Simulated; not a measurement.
# Single-point calculation of B

System: B (Cmme, 6 atoms in the cell).
Method: DFT, PBE, plane waves, PAW, no spin polarisation.

The structure was made by a generator, so it may or may not be a known phase. Figures and captions count atoms from 1; the log counts them from 0 in places.

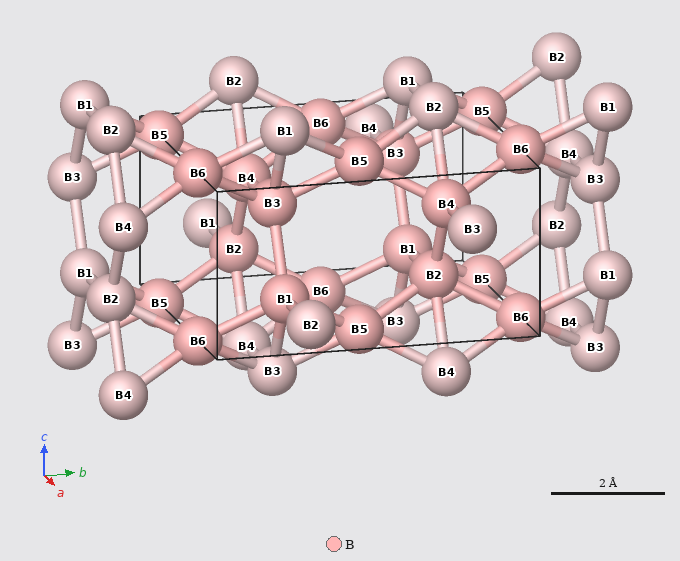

*The structure as given in the input (ball-and-stick view of the cell 2 times as large as that of the calculation, set on its symmetry axes, seen slightly off an axis; neighbours outside the cell are drawn fainter; atoms are numbered from 1 in the order of the input).*

Near neighbours in the crystal (not all of them lie inside the picture): B has 5 B at 1.72 to 1.76 Å; B has 4 B at 1.72 Å.

Summary:

```json
{"quantity": "outcome", "value": "converged"}
{"quantity": "space group (tolerance 0.01 Å)", "value": "Cmme (67)"}
{"quantity": "electrons treated", "value": "18"}
{"quantity": "free energy", "value": "−932.9402 eV"}
{"quantity": "Fermi energy", "value": "7.731 eV"}
{"quantity": "gap on the k-point mesh", "value": "none (metallic)"}
{"quantity": "pressure", "value": "0.00 GPa"}
{"quantity": "largest force (length of the vector)", "value": "0.002 eV/Å"}
{"quantity": "hardware", "value": "1 thread of Arm Neoverse V1, 24 GiB of memory available, shared host"}
{"quantity": "wall time", "value": "9.9 s"}
{"quantity": "peak memory", "value": "0.4 GiB"}
```

Notes:

Settings chosen away from the usual ones: basis.ecutwfc set to 450 eV (from 420).

The input:
```yaml
crystal:
  lattice:
    - [2.5885969813, -2.9624887401, 0.0]
    - [2.5885969813, 2.9624887401, 0.0]
    - [0.0, 0.0, 3.0882138382]
  atoms:
    - { symbol: B, position: [0.5807585104, 0.0807585104, 0.2515979077] }
    - { symbol: B, position: [0.9192414896, 0.4192414896, 0.2515979077] }
    - { symbol: B, position: [0.4192414896, 0.9192414896, 0.7484020923] }
    - { symbol: B, position: [0.0807585104, 0.5807585104, 0.7484020923] }
    - { symbol: B, position: [0.25, 0.25, 0.0] }
    - { symbol: B, position: [0.75, 0.75, 0.0] }
basis:
  ecutwfc: "450 eV"
kpoints:
  mp_grid: { grid: [10, 10, 12] }
hamiltonian:
  xc: pbe
scf:
  occupations: { method: gaussian, width: 0.1 }
output:
  forces: true
  eigenvalues: true
  stress: true
```

Run as:
```bash
dft run input.yaml --threads 1 --pin off --max-ram 2560MiB --backend cpu --events-out ev --progress --plain --runs-dir out
```

Output:
```
Engine: dft, aarch64-unknown-linux-gnu
Pseudopotentials: kind: paw
Pseudopotential: B, paw, valence charge 3, recommended cutoff 420 eV (normal), B.paw
Functional definition: PBE
  parameter kappa = 0.804
  parameter beta = 0.06672455060314922
  exchange = pbe_x(kappa = kappa, mu = beta*pi^2/3)
  correlation = pbe_c(beta = beta)
Crystal: 6 atoms, lattice volume = 47.365 Å³
Basis set: ecut = 450 eV, 1041 PW (Γ), exchange–correlation on 60×60×48 points (8 copies of the dense FFT grid, shifted against one another)
Bands: 15, of which v1, the nominal top of the filled ones, is band 9 counted from 1 (8 counted from 0)
Symmetry: 8 space group operations
Space group: Cmme (ITA 67), of the structure as read, at distance tolerance 3.6e-5 Å
k-points: 217 of 1200
Non-local potential: B, projectors of the file, l = 0: 2, l = 1: 2, l = 2: 1
PAW form: soft (Blöchl's): semilocal exchange-correlation on the pseudo side does not see the compensation charge
PAW one-centre angular grid: B, 110 points (default); XC on 64 Gauss nodes
Initial density: superposition of atomic densities (neutral atoms: chi_scale 0, normalization atom), corrected by the library's trained network
Initial wavefunctions: pseudopotential atomic-orbital guess
Functional: x = pbe(κ = 0.804, μ = 0.2195149727645171), c = pbe(β = 0.06672455060314922)
SCF iter   1: F=—  HF=-932.940225 eV  |F-HF|=—  |Δ(HF+E_count)|=         —  Δρ=4.39e-3  dr2=7.47e-3  ethr=1.77e-3  ⟨swp⟩=5.8  Hψ=18505  notcnv=0  defer=27
preconditioner: auto → none  [metal: Δε(μ)=0.037 eV  Ē_g=10.855 eV  σ=0.100 eV  W_gap=0.21  n_scr=8 (ndim 8)  ℏωp=22.9 eV  f_vac=0.000  D(μ)=1.12/eV (n_scr^D=6)  sad-step TF]
SCF iter   2: F=—  HF=-932.940344 eV  |F-HF|=—  |Δ(HF+E_count)|=   1.19e-4  Δρ=2.67e-3  dr2=2.91e-3  ethr=4.15e-5  ⟨swp⟩=1.1  Hψ=5088  notcnv=0  defer=28
SCF iter   3: F=—  HF=-932.940218 eV  |F-HF|=—  |Δ(HF+E_count)|=   1.26e-4  Δρ=1.59e-4  dr2=7.60e-6  ethr=1.62e-5  ⟨swp⟩=2.6  Hψ=4995  notcnv=0  defer=28
SCF iter   4: F=—  HF=-932.940216 eV  |F-HF|=—  |Δ(HF+E_count)|=   1.67e-6  Δρ=4.89e-5  dr2=1.72e-6  ethr=4.22e-8  ⟨swp⟩=2.0  Hψ=4863  notcnv=0  defer=28
iter 5 did not close the SCF: its close was put off for the readings that it lacked (scf_convergence_deferred on its scf_iter line)
SCF iter   5: F=-932.940216 eV  HF=-932.940216 eV  |F-HF|=1.46e-8  |Δ(HF+E_count)|=   6.09e-7  Δρ=7.90e-6  dr2=1.58e-8  ethr=9.56e-9  ⟨swp⟩=2.3  Hψ=4592  notcnv=0  defer=28
SCF iter   6: F=-932.940216 eV  HF=-932.940216 eV  |F-HF|=4.18e-10  |Δ(HF+E_count)|=   1.92e-8  Δρ=1.24e-6  dr2=4.31e-10  ethr=8.76e-11  ⟨swp⟩=5.4  Hψ=14437  notcnv=0
SCF 1 converged in 6 iterations: F = -932.940216 eV  dr2 = 4.31e-10
  greatest PAW one-centre occupation: 0.563 electrons in one spin orbital (limit 2), on the B atom at site 5 (counted from 0), in its partial waves of l = 0
SCF converged after 6 iterations
Free energy (F): -932.940216 eV
Harris-Foulkes:  -932.940216 eV  (|F-HF|=4.18e-10)
Internal energy: -932.934572 eV  (E = F + TS)
E sigma→0 (E₀):  -932.937394 eV
Entropy (-TS):   -0.005644 eV (-0.941 meV/atom)
Fermi energy:    7.730895 eV
--- Per-component energies (eV) ---
  E_band       = 35.124647
  E_kinetic    = 287.537072
  E_local      = -158.660679  (includes V_loc(G=0)·N_el)
  E_nonlocal   = 72.220499
  E_hartree    = 38.138680
  E_xc         = -190.757403
  E_vxc        = -226.078251  (∫ρ·V_xc dr)
  E_paw        = -471.737327  (= ΣΔE_a)
  E_vpaw       = -16.171354  (= ΣTr[D̂ρ^β])
  E_aug_tail   = -0.000007  (compensation charges beyond the density's cutoff)
  E_ewald      = -509.675406
  E_smearing   = -0.005644  (= −TS)
  E_closure    = 0.000000  (closes the sum)
  Σ components = -932.940216   (vs F -932.940216, Δ=0.00e0)
--- Forces (eV/Å), atoms counted from 1 ---
  atom   1  B     -0.00101748     0.00000000    -0.00113968
  atom   2  B      0.00101748     0.00000000    -0.00113968
  atom   3  B      0.00101748     0.00000000     0.00113968
  atom   4  B     -0.00101748    -0.00000000     0.00113968
  atom   5  B      0.00000000     0.00000000     0.00000000
  atom   6  B      0.00000000     0.00000000     0.00000000
  max |Σ_I F_I| component: 0.00e0 eV/Å
--- Stress (GPa, compression-positive) ---
       -0.006118       0.000000       0.000000
        0.000000      -0.006251       0.000000
        0.000000       0.000000       0.006196
  P = ⅓ Tr σ = -0.0021 GPa (-0.021 kbar)
--- Band table (eV; the first three rows and the last of 217) ---
  k-point 0: bands = ["-6.5845", "-1.4987", "0.7124", "1.7716", "3.3297", "4.1050", "4.5837", "7.3743", "7.5602", "8.4679", "9.2649", "11.1287", "11.5365", "15.9624", "15.9980"]
  k-point 1: bands = ["-6.5069", "-1.4448", "0.7909", "1.7881", "3.3936", "3.8395", "4.1643", "7.2371", "8.0289", "8.4861", "8.9636", "11.2038", "11.5815", "15.9773", "16.4023"]
  k-point 2: bands = ["-6.2767", "-1.2883", "1.0239", "1.5864", "2.8604", "3.5774", "4.3331", "6.4642", "7.8041", "8.1872", "9.6696", "11.3773", "11.7467", "15.4867", "16.0084"]
  k-point 216: bands = ["-2.6955", "-1.6664", "-0.3794", "0.3686", "1.1247", "1.7948", "2.2533", "3.8055", "6.4153", "11.6284", "12.7808", "13.2931", "15.1538", "16.0170", "16.6570"]
```

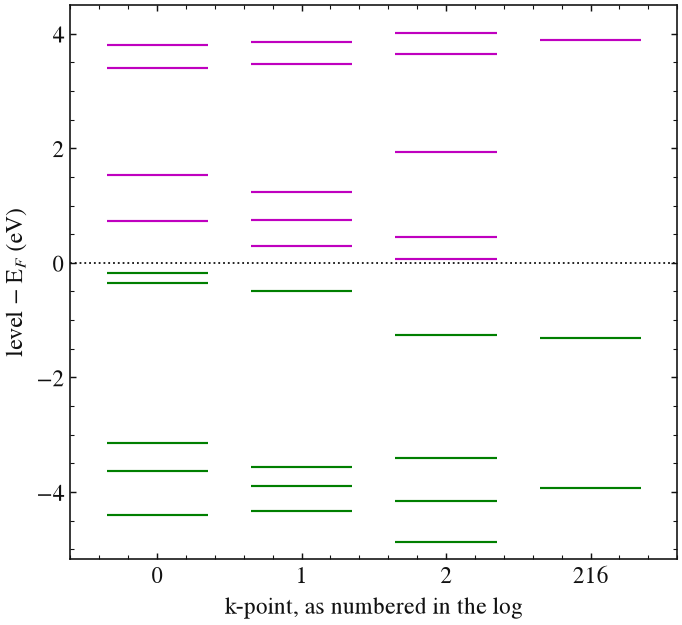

*Kohn–Sham levels near the Fermi level (dotted) at the few k-points that the log prints; levels within 0.02 eV of each other stand side by side.*

The system is metallic on the full mesh.
